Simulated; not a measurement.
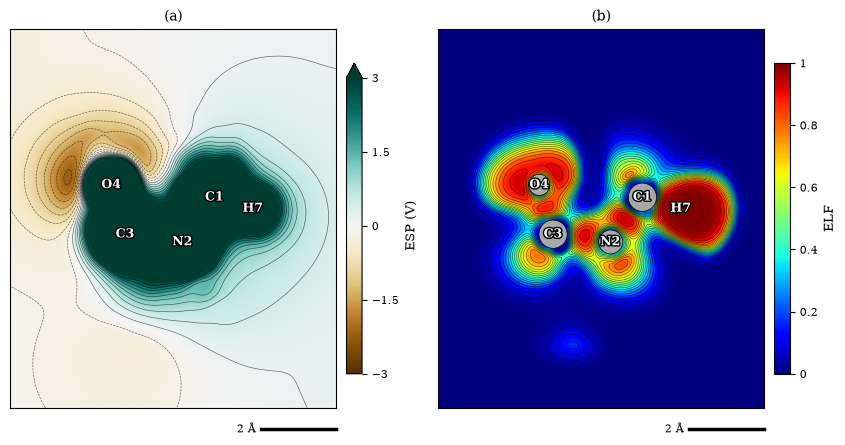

The picture shows: C2H8AlNO. (a) molecular electrostatic potential; (b) electron localisation function on the plane of atoms C1, N2 and C3. Grey discs cover the atomic cores in the ELF map.

Level of theory: RHF/6-31G*.

The calculation's input:

```
crystal:
  periodic: [false, false, false]
  atoms:
    - { symbol: C, position_ang: [-1.8026, -0.045, -0.0789] }
    - { symbol: "N", position_ang: [-0.5561, 0.441, 0.4209] }
    - { symbol: C, position_ang: [0.5146, -0.259, -0.2652] }
    - { symbol: O, position_ang: [0.6784, 0.1145, -1.6092] }
    - { symbol: Al, position_ang: [2.295, 0.2528, 0.5615] }
    - { symbol: H, position_ang: [-1.975, 0.3219, -1.1524] }
    - { symbol: H, position_ang: [-2.6352, 0.4837, 0.4998] }
    - { symbol: H, position_ang: [-1.9223, -1.0864, -0.0073] }
    - { symbol: H, position_ang: [-0.523, 0.2056, 1.4794] }
    - { symbol: H, position_ang: [0.4537, -1.3647, -0.1018] }
    - { symbol: H, position_ang: [0.1119, -0.598, -2.0939] }
    - { symbol: H, position_ang: [2.6105, -0.2706, 2.0692] }
    - { symbol: H, position_ang: [2.7706, 1.7694, 0.2928] }
basis:
  gaussian: { orbitals: "6-31G*" }
hamiltonian:
  xc: hf
relax:
  f_tol: 0.015
  max_steps: 40
output:
  orbitals: {}
```

Run with:

```sh
dft run input.yaml --threads 1 --pin off --max-ram 2048MiB --backend cpu --events-out ev --progress --plain --runs-dir out
```

The fields are those of the run's last geometry, not of the input's.

### Describe what can be read from this map.

Atoms in the plane: C, N, O and H.
C–O (1.38 Å): the ELF peaks at about 0.90 between the atoms; a shared but strongly polarised pair.
C–N (1.46 Å): the ELF peaks at about 0.95 between the atoms; a shared electron pair.
C–N (1.55 Å): the ELF peaks at about 0.90 between the atoms, as expected for a covalent bond.
The ELF also peaks beside O4, away from the bonds: lone-pair regions.
Outside the dense part of the molecule the potential is most negative (−2.2 V) near O4.

Time and hardware: the run behind this (13 atoms in its input) took 69 s on one thread of Arm Neoverse V2, with a peak memory of 0.18 GiB. The host was shared with other jobs. The program was a development build.
